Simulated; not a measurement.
# Structural relaxation of HfO2, the end x = 0 of the tetragonal HfO2 with Si on Hf sites line (96 atoms), part 3 of 4

How does HfO2, the end x = 0 of the tetragonal HfO2 with Si on Hf sites line (96 atoms) relax, and what do bonds, charges and levels look like afterwards?

Kohn-Sham DFT, PBE, PAW (set soft_2), plane waves.

The cell: 32 Hf and 64 O. The host structure and its lattice constant were typed by rule, without a check against the phase diagram. Spin–orbit coupling is left out.

So far. Step 3 (Cell and atoms relaxed): The relaxation changed the energy by -10.2 meV/atom, and atoms moved by 0.045 Å r.m.s., 0.086 Å at most.

### Step 5. Single point at the relaxed geometry

The electronic structure is read at the final geometry, in a run of its own.

Input file input.yaml:

```yaml
crystal:
  lattice:
    - [10.19486, 6.0e-05, 0.00452]
    - [6.0e-05, 10.19488, 0.0013]
    - [0.00466, 0.00134, 10.5289]
  atoms:
    - { symbol: Hf, position: [0.25033, 0.37466, 0.1252] }
    - { symbol: Hf, position: [0.24933, 0.12535, 0.37524] }
    - { symbol: O, position: [0.1253, 0.99961, 0.02862] }
    - { symbol: O, position: [0.12496, 0.99985, 0.27863] }
    [... 86 atom lines left out ...]
    - { symbol: Hf, position: [0.50015, 0.62627, 0.62529] }
    - { symbol: Hf, position: [0.50095, 0.87512, 0.87524] }
    - { symbol: O, position: [0.87455, 0.75025, 0.52864] }
    - { symbol: O, position: [0.87554, 0.75048, 0.77863] }
    - { symbol: O, position: [0.62508, 0.74956, 0.97186] }
    - { symbol: O, position: [0.62534, 0.75075, 0.72184] }
kpoints:
  mp_grid: { grid: [2, 2, 2] }
hamiltonian:
  xc: pbe
scf:
  occupations: { method: fermi_dirac, width: 0.025 }
output:
  forces: true
  stress: true
  populations: true
  dos:
    method: { smearing: { sigma: 0.08 } }
    de: 0.05
    projected: { site_lists: { Hf: [Hf], O: [O] } }
  eigenvalues: true
  write_density: true
  write_potential: true
  volumetric_format: npy
```

The run is started by

```console
dft run input.yaml --threads 5 --pin off --max-ram 76800MiB --backend cuda --events-out ev --progress --plain --runs-dir out
```

Numbers of over 12 decimals in the logs are rounded to 6 here.

What it wrote:

```text
[...]
GPU FFT provider: cuFFT
GPU libraries: cuBLAS 13.8.2, cuFFT 12.4.0, cuSOLVER 12.3.4
Crystal: 96 atoms, lattice volume = 1094.325 Å³
Basis set: ecut = 420 eV, 21375 PW (Γ), exchange–correlation on 144×144×144 points (8 copies of the dense FFT grid, shifted against one another)
Bands: 730, of which v1, the nominal top of the filled ones, is band 608 counted from 1 (607 counted from 0)
Symmetry: 1 space group operations
[...]
k-points: 8
[...]
GPU buffer pool allocated for 373248 grid points (all kernels)
[...]
SCF iter   1: F=—  HF=-539568.608171 eV  |F-HF|=—  |Δ(HF+E_count)|=         —  Δρ=3.04e-3  dr2=2.59e-2  ethr=1.77e-3  ⟨swp⟩=5.4  Hψ=18220  notcnv=0  defer=248
[...]
SCF iter   8: F=-539568.635856 eV  HF=-539568.635856 eV  |F-HF|=1.08e-8  |Δ(HF+E_count)|=   1.25e-6  Δρ=2.05e-6  dr2=3.73e-8  ethr=8.22e-12  ⟨swp⟩=12.8  Hψ=45254  notcnv=0
SCF 1 converged in 8 iterations: F = -539568.635856 eV  dr2 = 3.73e-8
[...]
SCF converged after 8 iterations
Free energy (F): -539568.635856 eV
[...]
Internal energy: -539568.635856 eV  (E = F + TS)
E sigma→0 (E₀):  -539568.635856 eV
Fermi energy:    16.704233 eV
[...]
--- Forces (eV/Å), atoms counted from 1 ---
  atom   1  Hf     0.00016258    -0.00118715     0.00053979
  atom   2  Hf     0.00034676    -0.00095995     0.00038213
  atom   3  O     -0.00063125    -0.00020810    -0.00086276
  atom   4  O     -0.00087144     0.00111509    -0.00047251
  atom   5  O      0.00019836     0.00063690    -0.00006903
  atom   6  O      0.00055435     0.00030964    -0.00111462
  atom   7  Hf    -0.00015190     0.00180549     0.00131906
  atom   8  Hf    -0.00082979    -0.00077680    -0.00073299
  atom   9  O     -0.00090513     0.00046430     0.00049678
  atom  10  O      0.00069034     0.00092464     0.00050539
  atom  11  O      0.00103305     0.00076453     0.00007496
  atom  12  O      0.00020406     0.00044818    -0.00074965
  atom  13  Hf    -0.00105173    -0.00126423    -0.00020008
  atom  14  Hf     0.00013753     0.00084642    -0.00015014
[...]
atom  95  O      0.00153706    -0.00002370    -0.00033794
  atom  96  O      0.00029708     0.00071246     0.00089530
  max |Σ_I F_I| component: 2.41e-5 eV/Å
--- Stress (GPa, compression-positive) ---
        0.001991       0.000004      -0.000618
        0.000004       0.001245      -0.000031
       -0.000618      -0.000031       0.001988
  P = ⅓ Tr σ = 0.0017 GPa (0.017 kbar)
--- Band table (eV; the first three rows and the last of 8) ---
[...]
--- Löwdin populations: 96 sites ---
  site symbol       q [e]
     0     Hf     24.5516
     1     Hf     24.5516
     2      O      6.6773
[...]
95      O      6.6774
  spilling = 0.002462 (of n_electrons = 1216.000000)
```

Run time: 12 s. Hardware: 1 × NVIDIA H100 80GB HBM3 with 5 threads of AMD EPYC 7R13 (Zen 3), shared host; peak memory 2.7 GiB; 22 s of CPU time.

That memory is the host's; the program planned up to 20.8 GiB on the GPU.

The run gave:

* free energy: -539568.6359 eV
* free energy per atom: -5620.5066 eV/atom
* SCF cycles: 8
* pressure: 0.001741 GPa
* r.m.s. force component: 0.00072 eV/Å
* longest force: 0.00246 eV/Å
* Fermi energy: 16.7 eV
* gap (highest filled to lowest empty level): 4.671 eV
* spilling of the projection: 0.002462

Löwdin charges by element (they lack the spilled electrons, 0.031 e an atom on average):

| element | coordination | atoms | mean charge (e) | spread | least | most |
| --- | --- | --- | --- | --- | --- | --- |
| Hf | all | 32 | 1.45 | 1.0e-4 | 1.45 | 1.45 |
| O | all | 64 | -0.677 | 1.0e-4 | -0.678 | -0.677 |

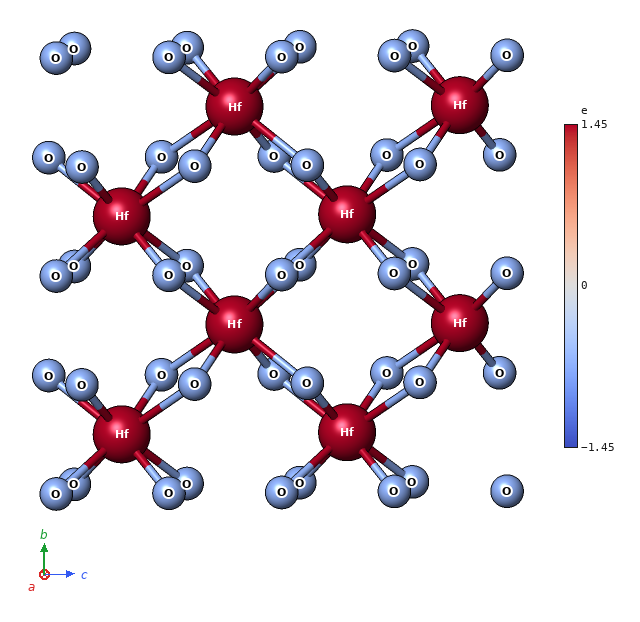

Atoms coloured by Löwdin charge. Drawn is a slice 4 Å thick, seen along the normal of the bc plane. Bonds to atoms that aren't drawn are left out.

States in the cell by windows of 1 eV, zero at the Fermi level; the larger projections on atomic orbitals stand beside the total:

| from (eV) | to (eV) | total | O p | Hf d | Hf f |
| --- | --- | --- | --- | --- | --- |
| -18 | -17 | 0.4 | 0.0 | 0.0 | 0.0 |
| -17 | -13 | 0.0 | 0.0 | 0.0 | 0.0 |
| -13 | -12 | 448.0 | 1.4 | 0.2 | 445.8 |
| -12 | -8 | 0.0 | 0.0 | 0.0 | 0.0 |
| -8 | -7 | 10.6 | 7.0 | 2.6 | 0.0 |
| -7 | -6 | 76.9 | 54.3 | 19.0 | 0.2 |
| -6 | -5 | 84.2 | 65.0 | 14.2 | 0.4 |
| -5 | -4 | 57.4 | 48.0 | 6.3 | 0.2 |
| -4 | -3 | 97.9 | 85.2 | 9.2 | 0.4 |
| -3 | -2 | 56.9 | 53.0 | 2.5 | 0.2 |
| -2 | 2 | 0.0 | 0.0 | 0.0 | 0.0 |
| 2 | 3 | 26.7 | 2.4 | 23.0 | 0.0 |
| 3 | 4 | 101.4 | 12.2 | 85.1 | 0.0 |
| 4 | 5 | 32.3 | 2.1 | 20.9 | 0.0 |

Between -26 and -18 eV lie 128 more states.

The stored curve holds about 960 of the 1216 electrons; the rest, give or take the few that broadening carries across the Fermi level, lie in deeper levels below its range.

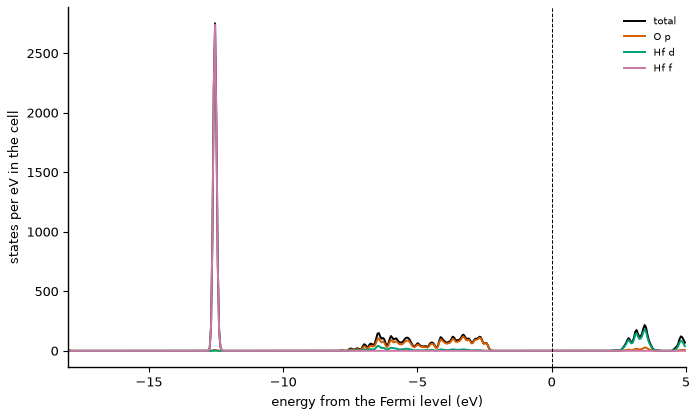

Total and projected density of states, with the broadening of the input.

The levels nearest the highest filled one (over half full), pooled over k-points and spins:

| level less the highest filled one (eV) | occupation |
| --- | --- |
| -0.0325 | 2 |
| -0.0322 | 2 |
| -0.0321 | 2 |
| -0.0321 | 2 |
| -2.0e-4 | 2 |
| 0 | 2 |
| 4.67 | 0 |
| 4.69 | 0 |
| 4.86 | 0 |
| 4.86 | 0 |
| 4.98 | 0 |
| 4.98 | 0 |

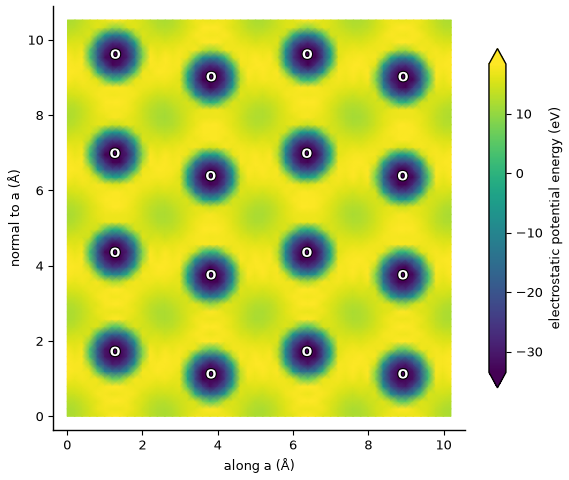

Electrostatic potential energy in the ac plane at fractional y = 0.000, with atoms of O within 0.2 Å of it. With pseudopotentials it is smooth inside the atoms' cores, unlike the true potential. The map starts off the cell's origin, so that atoms lie inside it.

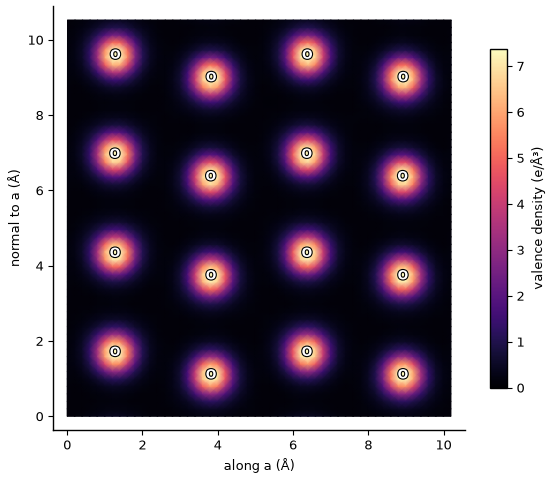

Valence density in the ac plane at fractional y = 0.000, with atoms of O within 0.2 Å of it. It is the smooth field of the valence electrons, not physical close to the nuclei. The map starts off the cell's origin, so that atoms lie inside it.

Mean Löwdin charges: Hf +1.45, O -0.68 e. The largest share in the top eV of filled states is O p (92 % of the projected weight), and in the lowest eV of empty states Hf d (87 % of the projected weight).

A closer look about O71, picked at random: 11 atoms, nearest first, numbered in the order of the input, with positions taken from that point.

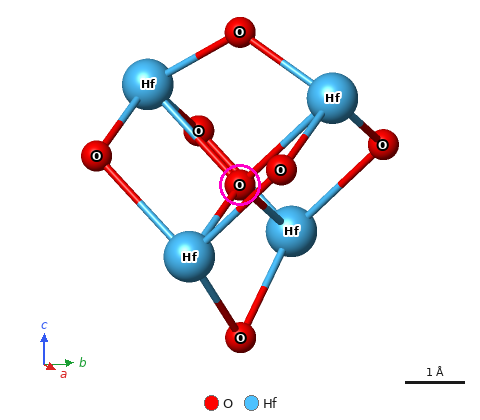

The atoms of the table, within 2.6 Å (arrows a, b, c point along x, y, z); some may hide others; the central atom is ringed.

| atom | x | y | z | distance (Å) | bonds | Löwdin charge (e) |
| --- | --- | --- | --- | --- | --- | --- |
| O71 | 0.00 | 0.00 | 0.00 | 0.00 | 4 | -0.68 |
| Hf68 | -1.27 | 1.28 | -1.02 | 2.07 | 8 | 1.45 |
| Hf62 | 1.28 | -1.27 | -1.02 | 2.07 | 8 | 1.45 |
| Hf55 | -1.27 | -1.27 | 1.61 | 2.42 | 8 | 1.45 |
| Hf49 | 1.27 | 1.28 | 1.62 | 2.42 | 8 | 1.45 |
| O75 | 0.00 | 2.55 | 0.60 | 2.62 | 4 | -0.68 |
| O57 | 2.55 | 0.00 | 0.60 | 2.62 | 4 | -0.68 |
| O9 | -2.55 | 0.00 | 0.60 | 2.62 | 4 | -0.68 |
| O51 | 0.00 | -2.55 | 0.60 | 2.62 | 4 | -0.68 |
| O60 | 0.00 | 0.00 | 2.63 | 2.63 | 4 | -0.68 |
| O72 | 0.00 | 0.01 | -2.63 | 2.63 | 4 | -0.68 |

The column of bonds counts only the pairs O-Hf within 2.82 Å; other neighbours, such as metal atoms beside each other in a compound, aren't counted, and periodic images can show an atom twice.

### Step 6. K-mesh 3×3×2

Large cells are often run on few k-points; this run checks whether the reference had enough.

input.yaml, as its differences from that of step 5:

```diff
@@ -8,3 +8,3 @@
 kpoints:
-  mp_grid: { grid: [2, 2, 2] }
+  mp_grid: { grid: [3, 3, 2] }
 hamiltonian:
@@ -22,4 +22 @@
   eigenvalues: true
-  write_density: true
-  write_potential: true
-  volumetric_format: npy
```

What it wrote:

```text
[...]
GPU FFT provider: cuFFT
GPU libraries: cuBLAS 13.8.2, cuFFT 12.4.0, cuSOLVER 12.3.4
Crystal: 96 atoms, lattice volume = 1094.325 Å³
Basis set: ecut = 420 eV, 21375 PW (Γ), exchange–correlation on 144×144×144 points (8 copies of the dense FFT grid, shifted against one another)
Bands: 730, of which v1, the nominal top of the filled ones, is band 608 counted from 1 (607 counted from 0)
Symmetry: 1 space group operations
[...]
k-points: 10 of 18 (time reversal used)
[...]
GPU buffer pool allocated for 373248 grid points (all kernels)
[...]
SCF iter   1: F=—  HF=-539568.611689 eV  |F-HF|=—  |Δ(HF+E_count)|=         —  Δρ=3.04e-3  dr2=2.60e-2  ethr=1.77e-3  ⟨swp⟩=5.9  Hψ=22966  notcnv=0  defer=344
[...]
SCF iter   7: F=—  HF=-539568.638466 eV  |F-HF|=—  |Δ(HF+E_count)|=   4.73e-6  Δρ=1.00e-5  dr2=7.76e-7  ethr=3.54e-10  ⟨swp⟩=2.0  Hψ=10992  notcnv=0  defer=511
SCF iter   8: F=-539568.638467 eV  HF=-539568.638467 eV  |F-HF|=1.93e-8  |Δ(HF+E_count)|=   2.50e-7  Δρ=2.29e-6  dr2=4.23e-8  ethr=8.22e-12  ⟨swp⟩=9.1  Hψ=35754  notcnv=0
SCF 1 converged in 8 iterations: F = -539568.638467 eV  dr2 = 4.23e-8
[...]
SCF converged after 8 iterations
Free energy (F): -539568.638467 eV
[...]
Internal energy: -539568.638467 eV  (E = F + TS)
E sigma→0 (E₀):  -539568.638467 eV
Fermi energy:    16.708367 eV
[...]
Σ components = -539568.638467   (vs F -539568.638467, Δ=0.00e0)
--- Forces (eV/Å), atoms counted from 1 ---
  atom   1  Hf     0.00017133    -0.00121031     0.00055464
  atom   2  Hf     0.00033678    -0.00094624     0.00037201
  atom   3  O     -0.00065506    -0.00020583    -0.00090596
  atom   4  O     -0.00089642     0.00110829    -0.00051510
[...]
atom  96  O      0.00032211     0.00071126     0.00093641
  max |Σ_I F_I| component: 2.13e-5 eV/Å
--- Stress (GPa, compression-positive) ---
        0.003088       0.000026      -0.000584
        0.000026       0.002547      -0.000008
       -0.000584      -0.000008      -0.001032
  P = ⅓ Tr σ = 0.0015 GPa (0.015 kbar)
--- Band table (eV; the first three rows and the last of 10) ---
[...]
--- Löwdin populations: 96 sites ---
  site symbol       q [e]
     0     Hf     24.5516
     1     Hf     24.5517
     2      O      6.6773
[...]
95      O      6.6774
  spilling = 0.002462 (of n_electrons = 1216.000000)
```

Run time: 14 s. Hardware: 1 × NVIDIA H100 80GB HBM3 with 5 threads; peak memory 2.8 GiB.

That memory is the host's; the program planned up to 32 GiB on the GPU.

Geometry and reference: those of the single point at the relaxed geometry.

Forces differ from those of the single point at the relaxed geometry by 0.025 meV/Å r.m.s.

### Step 7. Coarser k-mesh (Γ alone)

 Besides, the k-mesh goes from 2×2×2 to 1×1×1.

input.yaml, as its differences from that of step 6:

```diff
@@ -8,3 +8,3 @@
 kpoints:
-  mp_grid: { grid: [3, 3, 2] }
+  mp_grid: { grid: [1, 1, 1] }
 hamiltonian:
```

What it wrote:

```text
[...]
GPU FFT provider: cuFFT
GPU libraries: cuBLAS 13.8.2, cuFFT 12.4.0, cuSOLVER 12.3.4
Crystal: 96 atoms, lattice volume = 1094.325 Å³
Basis set: ecut = 420 eV, 21375 PW (Γ), exchange–correlation on 144×144×144 points (8 copies of the dense FFT grid, shifted against one another)
Bands: 730, of which v1, the nominal top of the filled ones, is band 608 counted from 1 (607 counted from 0)
Symmetry: 1 space group operations
[...]
k-points: 1
[...]
GPU buffer pool allocated for 373248 grid points (all kernels)
[...]
SCF iter   1: F=—  HF=-539567.913596 eV  |F-HF|=—  |Δ(HF+E_count)|=         —  Δρ=3.03e-3  dr2=3.14e-2  ethr=1.77e-3  ⟨swp⟩=5.0  Hψ=2327  notcnv=0  defer=38
[...]
SCF iter   7: F=—  HF=-539567.938283 eV  |F-HF|=—  |Δ(HF+E_count)|=   8.50e-6  Δρ=8.22e-6  dr2=4.69e-7  ethr=4.43e-10  ⟨swp⟩=2.0  Hψ=1094  notcnv=0  defer=57
SCF iter   8: F=-539567.938285 eV  HF=-539567.938285 eV  |F-HF|=7.80e-9  |Δ(HF+E_count)|=   1.19e-6  Δρ=1.52e-6  dr2=1.84e-8  ethr=8.22e-12  ⟨swp⟩=10.0  Hψ=3181  notcnv=0
SCF 1 converged in 8 iterations: F = -539567.938285 eV  dr2 = 1.84e-8
[...]
SCF converged after 8 iterations
Free energy (F): -539567.938285 eV
[...]
Internal energy: -539567.938285 eV  (E = F + TS)
E sigma→0 (E₀):  -539567.938285 eV
Fermi energy:    16.704841 eV
[...]
Σ components = -539567.938285   (vs F -539567.938285, Δ=0.00e0)
--- Forces (eV/Å), atoms counted from 1 ---
  atom   1  Hf     0.00006911    -0.00105955     0.00049485
  atom   2  Hf     0.00025797    -0.00011357     0.00033980
  atom   3  O     -0.00093710    -0.00070259     0.05051130
  atom   4  O     -0.00074308     0.00111169     0.05091037
[...]
atom  96  O     -0.00015335     0.00132730    -0.05047149
  max |Σ_I F_I| component: 5.28e-5 eV/Å
--- Stress (GPa, compression-positive) ---
       -0.088875       0.000012       0.001080
        0.000012      -0.089461       0.000440
        0.001080       0.000440       0.576777
  P = ⅓ Tr σ = 0.1328 GPa (1.328 kbar)
--- Band table (eV) ---
[...]
--- Löwdin populations: 96 sites ---
  site symbol       q [e]
     0     Hf     24.5417
     1     Hf     24.5418
     2      O      6.6816
[...]
95      O      6.6817
  spilling = 0.002497 (of n_electrons = 1216.000000)
```

Elapsed: 3.9 s, on 1 × NVIDIA H100 80GB HBM3 with 5 threads; peak memory 1.2 GiB; 4.7 s of CPU time.

That memory is the host's; the program planned up to 4.6 GiB on the GPU.

Geometry and reference: those of the single point at the relaxed geometry.

Forces differ from those of the single point at the relaxed geometry by 24 meV/Å r.m.s.; the energy by +7.3 meV/atom, the pressure by +0.13 GPa and the gap by -0.0094 eV.

[end of part 3 of 4]

[Logs are printed without paths, hosts, clocks, repeated set-up lines and the standing remarks that a program may print on its own settings, such as how far it seeks lower states.]

[Hosts, paths, dates, database ids (printed as entryN), source tags and the programs' standing remarks are cut or masked in the printed files.]
